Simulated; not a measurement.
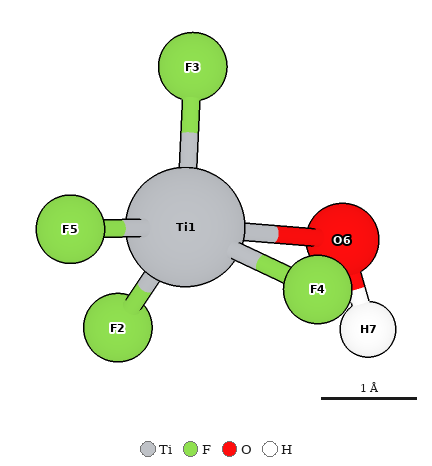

*The input geometry (ball-and-stick view, seen at a tilt; atoms are numbered from 1 in the order of the input). Sticks mark near contacts.*

Bond lengths as drawn: F–Ti 1.74 to 1.76 Å, H–O 0.98 Å and O–Ti 2.37 Å.

## Molecular dynamics, with input and output: TiHOF₄ (part 1 of 4)

- system: TiHOF₄, multiplicity 2
- method: UKS B3LYP-D4/def2-SVP

It belongs to a series of runs on one base structure; here: dynamics from the highest image of the converged band. Figures and captions count atoms from 1; the log counts them from 0 in places.

**Input file**
```yaml
crystal:
  periodic: [false, false, false]
  atoms:
    - { symbol: Ti, position_ang: [-0.06905, -0.278864, 0.490946] }
    - { symbol: F, position_ang: [-0.703726, -1.597503, 1.460508] }
    - { symbol: F, position_ang: [1.662899, -0.207216, 0.339193] }
    - { symbol: F, position_ang: [-0.892592, 1.257331, 0.69479] }
    - { symbol: F, position_ang: [-0.567887, -0.74028, -1.107421] }
    - { symbol: O, position_ang: [0.45379, 0.339288, 2.721943] }
    - { symbol: H, position_ang: [-0.395936, 0.426144, 3.208943] }
magnetization:
  spin_polarized: true
  initial_magnetization: 1
basis:
  gaussian: { orbitals: def2-SVP }
hamiltonian:
  xc: b3lyp
  dispersion: d4
md:
  timestep: 0.5
  n_steps: 200
  ensemble: nve
  temperature: 100.0
  initial_velocities: maxwell_boltzmann
  seed: 11608
```

Hardware: 4 threads of Arm Neoverse V2, 24 GiB of memory available, shared host.

Run as:
```bash
dft run input.yaml --threads 4 --pin off --max-ram 5120MiB --backend cpu --events-out ev --progress --plain --runs-dir out
```

**What the program printed**
```
Engine: dft, aarch64-unknown-linux-gnu
Functional definition: B3LYP
  parameter a0 = 0.2
  parameter ax = 0.72
  parameter ac = 0.81
  exchange = (1 - a0 - ax)*slater_x + ax*b88_x + a0*exact_x
  correlation = (1 - ac)*vwn_rpa_c + ac*lyp_c
1146 factors; integrals over basis functions are off by at most 2.6e-4 eV
mean field evaluation 1: about -36028.5842 eV, gradient 5.5e1 eV
mean field evaluation 2: about -35790.5856 eV, gradient 2.9e2 eV
mean field evaluation 4: about -36038.1133 eV, gradient 1.5e1 eV
mean field evaluation 8: about -36038.9312 eV, gradient 4.1e-1 eV
mean field evaluation 16: about -36038.9319 eV, gradient 1.0e-3 eV
mean field evaluation 32: about -36038.9260 eV, gradient 1.2e0 eV
mean field -36038.93189652 eV, -1324.4063191316 hartree, gradient 1.4e-5 eV, S^2 0.752466; 2 other end points of the search recorded, 0 dependent functions left out
the calculation of the forces begins
reference -36038.93224391 eV, -1324.4063318979 hartree; 34, 33 occupied and 72, 73 virtual orbitals, 1146 factors
md step     0: t =     0.00 fs  T =   100.0 K  F+E_penalty+E_count = -36039.14452959 eV  E_kin = 0.064630 eV  conserved = -36039.07989959 eV  (68 SCF iters)
these checks for a lower state are left out or cut short: starts, cluster_reference, orbital_swaps, neighbouring_geometries, increment
1146 factors; integrals over basis functions are off by at most 2.5e-4 eV
mean field -36038.93147025 eV, -1324.4063034666 hartree, gradient 1.4e-5 eV, S^2 0.752449; 0 other end points of the search recorded, 0 dependent functions left out
the calculation of the forces begins
reference -36038.93181766 eV, -1324.4063162335 hartree; 34, 33 occupied and 72, 73 virtual orbitals, 1146 factors
md step     1: t =     0.50 fs  T =    99.3 K  F+E_penalty+E_count = -36039.14407978 eV  E_kin = 0.064190 eV  conserved = -36039.07988954 eV  (40 SCF iters)
[... from here on the SCF iterations and repeated set-up lines of each step are left out, up to the last step ...]
md step     2: t =     1.00 fs  T =    97.4 K  F+E_penalty+E_count = -36039.14280553 eV  E_kin = 0.062948 eV  conserved = -36039.07985755 eV  (39 SCF iters)
md step     3: t =     1.50 fs  T =    95.0 K  F+E_penalty+E_count = -36039.14120755 eV  E_kin = 0.061389 eV  conserved = -36039.07981835 eV  (40 SCF iters)
md step     4: t =     2.00 fs  T =    93.0 K  F+E_penalty+E_count = -36039.13989316 eV  E_kin = 0.060101 eV  conserved = -36039.07979183 eV  (39 SCF iters)
md step     5: t =     2.50 fs  T =    92.0 K  F+E_penalty+E_count = -36039.13927171 eV  E_kin = 0.059480 eV  conserved = -36039.07979192 eV  (40 SCF iters)
md step     6: t =     3.00 fs  T =    92.1 K  F+E_penalty+E_count = -36039.13934259 eV  E_kin = 0.059524 eV  conserved = -36039.07981829 eV  (40 SCF iters)
md step     7: t =     3.50 fs  T =    92.6 K  F+E_penalty+E_count = -36039.13970106 eV  E_kin = 0.059845 eV  conserved = -36039.07985630 eV  (40 SCF iters)
md step     8: t =     4.00 fs  T =    92.6 K  F+E_penalty+E_count = -36039.13975927 eV  E_kin = 0.059873 eV  conserved = -36039.07988624 eV  (39 SCF iters)
md step     9: t =     4.50 fs  T =    91.5 K  F+E_penalty+E_count = -36039.13904974 eV  E_kin = 0.059156 eV  conserved = -36039.07989384 eV  (40 SCF iters)
md step    10: t =     5.00 fs  T =    89.1 K  F+E_penalty+E_count = -36039.13744766 eV  E_kin = 0.057571 eV  conserved = -36039.07987670 eV  (39 SCF iters)
md step    11: t =     5.50 fs  T =    85.7 K  F+E_penalty+E_count = -36039.13521282 eV  E_kin = 0.055369 eV  conserved = -36039.07984354 eV  (40 SCF iters)
md step    12: t =     6.00 fs  T =    82.1 K  F+E_penalty+E_count = -36039.13285800 eV  E_kin = 0.053049 eV  conserved = -36039.07980881 eV  (40 SCF iters)
md step    13: t =     6.50 fs  T =    79.1 K  F+E_penalty+E_count = -36039.13092433 eV  E_kin = 0.051138 eV  conserved = -36039.07978636 eV  (42 SCF iters)
md step    14: t =     7.00 fs  T =    77.3 K  F+E_penalty+E_count = -36039.12976325 eV  E_kin = 0.049979 eV  conserved = -36039.07978448 eV  (38 SCF iters)
md step    15: t =     7.50 fs  T =    76.7 K  F+E_penalty+E_count = -36039.12940456 eV  E_kin = 0.049601 eV  conserved = -36039.07980347 eV  (38 SCF iters)
md step    16: t =     8.00 fs  T =    76.9 K  F+E_penalty+E_count = -36039.12955178 eV  E_kin = 0.049716 eV  conserved = -36039.07983552 eV  (42 SCF iters)
md step    17: t =     8.50 fs  T =    77.1 K  F+E_penalty+E_count = -36039.12970628 eV  E_kin = 0.049839 eV  conserved = -36039.07986707 eV  (39 SCF iters)
md step    18: t =     9.00 fs  T =    76.6 K  F+E_penalty+E_count = -36039.12938129 eV  E_kin = 0.049497 eV  conserved = -36039.07988402 eV  (40 SCF iters)
md step    19: t =     9.50 fs  T =    75.0 K  F+E_penalty+E_count = -36039.12832636 eV  E_kin = 0.048450 eV  conserved = -36039.07987636 eV  (40 SCF iters)
md step    20: t =    10.00 fs  T =    72.4 K  F+E_penalty+E_count = -36039.12666875 eV  E_kin = 0.046823 eV  conserved = -36039.07984607 eV  (39 SCF iters)
md step    21: t =    10.50 fs  T =    69.7 K  F+E_penalty+E_count = -36039.12488151 eV  E_kin = 0.045075 eV  conserved = -36039.07980696 eV  (42 SCF iters)
md step    22: t =    11.00 fs  T =    67.8 K  F+E_penalty+E_count = -36039.12357030 eV  E_kin = 0.043792 eV  conserved = -36039.07977870 eV  (39 SCF iters)
md step    23: t =    11.50 fs  T =    67.1 K  F+E_penalty+E_count = -36039.12317066 eV  E_kin = 0.043394 eV  conserved = -36039.07977642 eV  (39 SCF iters)
md step    24: t =    12.00 fs  T =    68.0 K  F+E_penalty+E_count = -36039.12371765 eV  E_kin = 0.043916 eV  conserved = -36039.07980148 eV  (39 SCF iters)
md step    25: t =    12.50 fs  T =    69.6 K  F+E_penalty+E_count = -36039.12482481 eV  E_kin = 0.044984 eV  conserved = -36039.07984070 eV  (39 SCF iters)
md step    26: t =    13.00 fs  T =    71.2 K  F+E_penalty+E_count = -36039.12588490 eV  E_kin = 0.046011 eV  conserved = -36039.07987430 eV  (38 SCF iters)
md step    27: t =    13.50 fs  T =    71.9 K  F+E_penalty+E_count = -36039.12637264 eV  E_kin = 0.046486 eV  conserved = -36039.07988643 eV  (38 SCF iters)
md step    28: t =    14.00 fs  T =    71.5 K  F+E_penalty+E_count = -36039.12608542 eV  E_kin = 0.046211 eV  conserved = -36039.07987416 eV  (39 SCF iters)
md step    29: t =    14.50 fs  T =    70.2 K  F+E_penalty+E_count = -36039.12520554 eV  E_kin = 0.045361 eV  conserved = -36039.07984445 eV  (40 SCF iters)
md step    30: t =    15.00 fs  T =    68.7 K  F+E_penalty+E_count = -36039.12418894 eV  E_kin = 0.044377 eV  conserved = -36039.07981159 eV  (42 SCF iters)
md step    31: t =    15.50 fs  T =    67.7 K  F+E_penalty+E_count = -36039.12354610 eV  E_kin = 0.043756 eV  conserved = -36039.07978960 eV  (39 SCF iters)
md step    32: t =    16.00 fs  T =    67.8 K  F+E_penalty+E_count = -36039.12362017 eV  E_kin = 0.043833 eV  conserved = -36039.07978753 eV  (39 SCF iters)
md step    33: t =    16.50 fs  T =    69.1 K  F+E_penalty+E_count = -36039.12444283 eV  E_kin = 0.044636 eV  conserved = -36039.07980649 eV  (68 SCF iters)
md step    34: t =    17.00 fs  T =    71.0 K  F+E_penalty+E_count = -36039.12571544 eV  E_kin = 0.045876 eV  conserved = -36039.07983971 eV  (39 SCF iters)
md step    35: t =    17.50 fs  T =    72.8 K  F+E_penalty+E_count = -36039.12691953 eV  E_kin = 0.047046 eV  conserved = -36039.07987394 eV  (42 SCF iters)
md step    36: t =    18.00 fs  T =    73.7 K  F+E_penalty+E_count = -36039.12752507 eV  E_kin = 0.047630 eV  conserved = -36039.07989473 eV  (40 SCF iters)
md step    37: t =    18.50 fs  T =    73.2 K  F+E_penalty+E_count = -36039.12721944 eV  E_kin = 0.047328 eV  conserved = -36039.07989132 eV  (40 SCF iters)
md step    38: t =    19.00 fs  T =    71.5 K  F+E_penalty+E_count = -36039.12606421 eV  E_kin = 0.046200 eV  conserved = -36039.07986408 eV  (40 SCF iters)
md step    39: t =    19.50 fs  T =    69.1 K  F+E_penalty+E_count = -36039.12448620 eV  E_kin = 0.044661 eV  conserved = -36039.07982550 eV  (40 SCF iters)
md step    40: t =    20.00 fs  T =    67.0 K  F+E_penalty+E_count = -36039.12308317 eV  E_kin = 0.043288 eV  conserved = -36039.07979510 eV  (39 SCF iters)
md step    41: t =    20.50 fs  T =    65.8 K  F+E_penalty+E_count = -36039.12232339 eV  E_kin = 0.042534 eV  conserved = -36039.07978914 eV  (39 SCF iters)
md step    42: t =    21.00 fs  T =    65.7 K  F+E_penalty+E_count = -36039.12229829 eV  E_kin = 0.042487 eV  conserved = -36039.07981085 eV  (43 SCF iters)
md step    43: t =    21.50 fs  T =    66.3 K  F+E_penalty+E_count = -36039.12267328 eV  E_kin = 0.042825 eV  conserved = -36039.07984844 eV  (40 SCF iters)
md step    44: t =    22.00 fs  T =    66.5 K  F+E_penalty+E_count = -36039.12286703 eV  E_kin = 0.042985 eV  conserved = -36039.07988232 eV  (40 SCF iters)
md step    45: t =    22.50 fs  T =    65.7 K  F+E_penalty+E_count = -36039.12235121 eV  E_kin = 0.042455 eV  conserved = -36039.07989618 eV  (39 SCF iters)
md step    46: t =    23.00 fs  T =    63.5 K  F+E_penalty+E_count = -36039.12090381 eV  E_kin = 0.041019 eV  conserved = -36039.07988470 eV  (40 SCF iters)
md step    47: t =    23.50 fs  T =    60.1 K  F+E_penalty+E_count = -36039.11869595 eV  E_kin = 0.038842 eV  conserved = -36039.07985441 eV  (40 SCF iters)
md step    48: t =    24.00 fs  T =    56.3 K  F+E_penalty+E_count = -36039.11619488 eV  E_kin = 0.036376 eV  conserved = -36039.07981896 eV  (40 SCF iters)
md step    49: t =    24.50 fs  T =    52.9 K  F+E_penalty+E_count = -36039.11395214 eV  E_kin = 0.034159 eV  conserved = -36039.07979289 eV  (42 SCF iters)
md step    50: t =    25.00 fs  T =    50.4 K  F+E_penalty+E_count = -36039.11237554 eV  E_kin = 0.032589 eV  conserved = -36039.07978605 eV  (39 SCF iters)
md step    51: t =    25.50 fs  T =    49.2 K  F+E_penalty+E_count = -36039.11157286 eV  E_kin = 0.031772 eV  conserved = -36039.07980109 eV  (39 SCF iters)
md step    52: t =    26.00 fs  T =    48.7 K  F+E_penalty+E_count = -36039.11131467 eV  E_kin = 0.031484 eV  conserved = -36039.07983107 eV  (39 SCF iters)
md step    53: t =    26.50 fs  T =    48.4 K  F+E_penalty+E_count = -36039.11113384 eV  E_kin = 0.031270 eV  conserved = -36039.07986388 eV  (39 SCF iters)
md step    54: t =    27.00 fs  T =    47.4 K  F+E_penalty+E_count = -36039.11052269 eV  E_kin = 0.030638 eV  conserved = -36039.07988462 eV  (42 SCF iters)
md step    55: t =    27.50 fs  T =    45.3 K  F+E_penalty+E_count = -36039.10916560 eV  E_kin = 0.029283 eV  conserved = -36039.07988230 eV  (39 SCF iters)
md step    56: t =    28.00 fs  T =    42.2 K  F+E_penalty+E_count = -36039.10710695 eV  E_kin = 0.027251 eV  conserved = -36039.07985582 eV  (40 SCF iters)
md step    57: t =    28.50 fs  T =    38.6 K  F+E_penalty+E_count = -36039.10476343 eV  E_kin = 0.024947 eV  conserved = -36039.07981635 eV  (39 SCF iters)
md step    58: t =    29.00 fs  T =    35.5 K  F+E_penalty+E_count = -36039.10274788 eV  E_kin = 0.022965 eV  conserved = -36039.07978316 eV  (38 SCF iters)
md step    59: t =    29.50 fs  T =    33.7 K  F+E_penalty+E_count = -36039.10157283 eV  E_kin = 0.021799 eV  conserved = -36039.07977343 eV  (38 SCF iters)
md step    60: t =    30.00 fs  T =    33.4 K  F+E_penalty+E_count = -36039.10138826 eV  E_kin = 0.021596 eV  conserved = -36039.07979216 eV  (40 SCF iters)
md step    61: t =    30.50 fs  T =    34.2 K  F+E_penalty+E_count = -36039.10190604 eV  E_kin = 0.022077 eV  conserved = -36039.07982900 eV  (39 SCF iters)
md step    62: t =    31.00 fs  T =    35.1 K  F+E_penalty+E_count = -36039.10255705 eV  E_kin = 0.022692 eV  conserved = -36039.07986465 eV  (42 SCF iters)
md step    63: t =    31.50 fs  T =    35.4 K  F+E_penalty+E_count = -36039.10278599 eV  E_kin = 0.022904 eV  conserved = -36039.07988193 eV  (42 SCF iters)
md step    64: t =    32.00 fs  T =    34.7 K  F+E_penalty+E_count = -36039.10231783 eV  E_kin = 0.022444 eV  conserved = -36039.07987422 eV  (42 SCF iters)
md step    65: t =    32.50 fs  T =    33.1 K  F+E_penalty+E_count = -36039.10126566 eV  E_kin = 0.021419 eV  conserved = -36039.07984665 eV  (42 SCF iters)
md step    66: t =    33.00 fs  T =    31.3 K  F+E_penalty+E_count = -36039.10005308 eV  E_kin = 0.020241 eV  conserved = -36039.07981253 eV  (42 SCF iters)
md step    67: t =    33.50 fs  T =    30.1 K  F+E_penalty+E_count = -36039.09920997 eV  E_kin = 0.019423 eV  conserved = -36039.07978650 eV  (70 SCF iters)
md step    68: t =    34.00 fs  T =    30.0 K  F+E_penalty+E_count = -36039.09914257 eV  E_kin = 0.019363 eV  conserved = -36039.07977912 eV  (39 SCF iters)
md step    69: t =    34.50 fs  T =    31.2 K  F+E_penalty+E_count = -36039.09996603 eV  E_kin = 0.020173 eV  conserved = -36039.07979351 eV  (39 SCF iters)
md step    70: t =    35.00 fs  T =    33.5 K  F+E_penalty+E_count = -36039.10145500 eV  E_kin = 0.021631 eV  conserved = -36039.07982440 eV  (39 SCF iters)
md step    71: t =    35.50 fs  T =    36.0 K  F+E_penalty+E_count = -36039.10312722 eV  E_kin = 0.023267 eV  conserved = -36039.07985975 eV  (42 SCF iters)
md step    72: t =    36.00 fs  T =    38.0 K  F+E_penalty+E_count = -36039.10443421 eV  E_kin = 0.024550 eV  conserved = -36039.07988463 eV  (40 SCF iters)
md step    73: t =    36.50 fs  T =    38.8 K  F+E_penalty+E_count = -36039.10499473 eV  E_kin = 0.025107 eV  conserved = -36039.07988732 eV  (40 SCF iters)
md step    74: t =    37.00 fs  T =    38.5 K  F+E_penalty+E_count = -36039.10477459 eV  E_kin = 0.024910 eV  conserved = -36039.07986486 eV  (40 SCF iters)
md step    75: t =    37.50 fs  T =    37.6 K  F+E_penalty+E_count = -36039.10412218 eV  E_kin = 0.024294 eV  conserved = -36039.07982795 eV  (41 SCF iters)
md step    76: t =    38.00 fs  T =    36.8 K  F+E_penalty+E_count = -36039.10361030 eV  E_kin = 0.023815 eV  conserved = -36039.07979486 eV  (40 SCF iters)
md step    77: t =    38.50 fs  T =    37.1 K  F+E_penalty+E_count = -36039.10374941 eV  E_kin = 0.023966 eV  conserved = -36039.07978353 eV  (39 SCF iters)
md step    78: t =    39.00 fs  T =    38.5 K  F+E_penalty+E_count = -36039.10471359 eV  E_kin = 0.024913 eV  conserved = -36039.07980060 eV  (41 SCF iters)
md step    79: t =    39.50 fs  T =    40.9 K  F+E_penalty+E_count = -36039.10623965 eV  E_kin = 0.026402 eV  conserved = -36039.07983731 eV  (45 SCF iters)
md step    80: t =    40.00 fs  T =    43.1 K  F+E_penalty+E_count = -36039.10776037 eV  E_kin = 0.027886 eV  conserved = -36039.07987486 eV  (41 SCF iters)
md step    81: t =    40.50 fs  T =    44.6 K  F+E_penalty+E_count = -36039.10869158 eV  E_kin = 0.028796 eV  conserved = -36039.07989533 eV  (40 SCF iters)
md step    82: t =    41.00 fs  T =    44.6 K  F+E_penalty+E_count = -36039.10870931 eV  E_kin = 0.028819 eV  conserved = -36039.07989057 eV  (40 SCF iters)
md step    83: t =    41.50 fs  T =    43.3 K  F+E_penalty+E_count = -36039.10788015 eV  E_kin = 0.028015 eV  conserved = -36039.07986505 eV  (40 SCF iters)
md step    84: t =    42.00 fs  T =    41.4 K  F+E_penalty+E_count = -36039.10660118 eV  E_kin = 0.026771 eV  conserved = -36039.07983053 eV  (40 SCF iters)
md step    85: t =    42.50 fs  T =    39.6 K  F+E_penalty+E_count = -36039.10540888 eV  E_kin = 0.025607 eV  conserved = -36039.07980220 eV  (42 SCF iters)
md step    86: t =    43.00 fs  T =    38.6 K  F+E_penalty+E_count = -36039.10474584 eV  E_kin = 0.024955 eV  conserved = -36039.07979125 eV  (42 SCF iters)
md step    87: t =    43.50 fs  T =    38.7 K  F+E_penalty+E_count = -36039.10478333 eV  E_kin = 0.024981 eV  conserved = -36039.07980184 eV  (39 SCF iters)
md step    88: t =    44.00 fs  T =    39.5 K  F+E_penalty+E_count = -36039.10535609 eV  E_kin = 0.025526 eV  conserved = -36039.07982968 eV  (39 SCF iters)
md step    89: t =    44.50 fs  T =    40.5 K  F+E_penalty+E_count = -36039.10603022 eV  E_kin = 0.026167 eV  conserved = -36039.07986342 eV  (42 SCF iters)
md step    90: t =    45.00 fs  T =    40.8 K  F+E_penalty+E_count = -36039.10628279 eV  E_kin = 0.026394 eV  conserved = -36039.07988830 eV  (40 SCF iters)
md step    91: t =    45.50 fs  T =    40.0 K  F+E_penalty+E_count = -36039.10573321 eV  E_kin = 0.025841 eV  conserved = -36039.07989190 eV  (40 SCF iters)
md step    92: t =    46.00 fs  T =    37.9 K  F+E_penalty+E_count = -36039.10433423 eV  E_kin = 0.024464 eV  conserved = -36039.07987042 eV  (40 SCF iters)
md step    93: t =    46.50 fs  T =    35.0 K  F+E_penalty+E_count = -36039.10242606 eV  E_kin = 0.022594 eV  conserved = -36039.07983228 eV  (40 SCF iters)
md step    94: t =    47.00 fs  T =    32.2 K  F+E_penalty+E_count = -36039.10060261 eV  E_kin = 0.020807 eV  conserved = -36039.07979549 eV  (42 SCF iters)
md step    95: t =    47.50 fs  T =    30.4 K  F+E_penalty+E_count = -36039.09943279 eV  E_kin = 0.019654 eV  conserved = -36039.07977871 eV  (39 SCF iters)
md step    96: t =    48.00 fs  T =    30.0 K  F+E_penalty+E_count = -36039.09917582 eV  E_kin = 0.019385 eV  conserved = -36039.07979039 eV  (42 SCF iters)
md step    97: t =    48.50 fs  T =    30.7 K  F+E_penalty+E_count = -36039.09965270 eV  E_kin = 0.019829 eV  conserved = -36039.07982362 eV  (42 SCF iters)
md step    98: t =    49.00 fs  T =    31.7 K  F+E_penalty+E_count = -36039.10035111 eV  E_kin = 0.020491 eV  conserved = -36039.07986042 eV  (40 SCF iters)
md step    99: t =    49.50 fs  T =    32.2 K  F+E_penalty+E_count = -36039.10069988 eV  E_kin = 0.020818 eV  conserved = -36039.07988225 eV  (40 SCF iters)
md step   100: t =    50.00 fs  T =    31.7 K  F+E_penalty+E_count = -36039.10035490 eV  E_kin = 0.020475 eV  conserved = -36039.07987962 eV  (40 SCF iters)
md step   101: t =    50.50 fs  T =    30.2 K  F+E_penalty+E_count = -36039.09935049 eV  E_kin = 0.019495 eV  conserved = -36039.07985504 eV  (40 SCF iters)
md step   102: t =    51.00 fs  T =    28.2 K  F+E_penalty+E_count = -36039.09806316 eV  E_kin = 0.018243 eV  conserved = -36039.07982041 eV  (68 SCF iters)
md step   103: t =    51.50 fs  T =    26.7 K  F+E_penalty+E_count = -36039.09703009 eV  E_kin = 0.017240 eV  conserved = -36039.07979055 eV  (41 SCF iters)
md step   104: t =    52.00 fs  T =    26.2 K  F+E_penalty+E_count = -36039.09671724 eV  E_kin = 0.016940 eV  conserved = -36039.07977737 eV  (39 SCF iters)
md step   105: t =    52.50 fs  T =    27.1 K  F+E_penalty+E_count = -36039.09733090 eV  E_kin = 0.017545 eV  conserved = -36039.07978595 eV  (39 SCF iters)
md step   106: t =    53.00 fs  T =    29.3 K  F+E_penalty+E_count = -36039.09873665 eV  E_kin = 0.018924 eV  conserved = -36039.07981310 eV  (40 SCF iters)
```

Cost: the B3LYP-D4/def2-SVP dynamics run behind this (7 atoms in its input) took 9.6 min of wall time on 4 threads of Arm Neoverse V2. The machine was shared, and the program was a development build.
